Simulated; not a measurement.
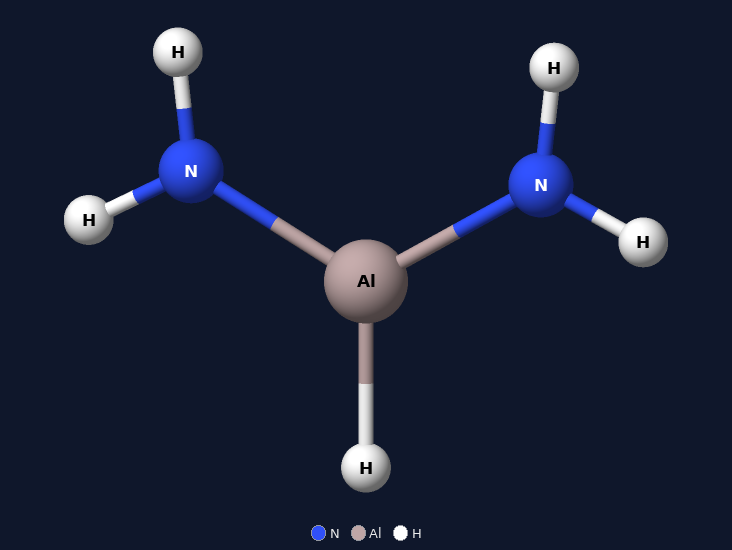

Harmonic vibrations computed with RKS PBE0-D4/def2-TZVP at a stationary point of the same level.

Minimum or transition state?

Answer. A minimum: no imaginary frequency, and the lowest mode lies at 203 cm⁻¹.

List the wavenumbers.

Answer. 18 modes: 203, 269, 350, 352, 377, 515, 536, 678, 719, 776, 886, 1564, 1573, 1946, 3615, 3615, 3704, 3704 cm⁻¹.

Timing: the PBE0-D4/def2-TZVP vibrational analysis behind this (8 atoms in its input) took 34 s (wall time) on 4 threads of Intel Xeon Platinum 8259CL. The host was shared with other jobs. The program was a development build.
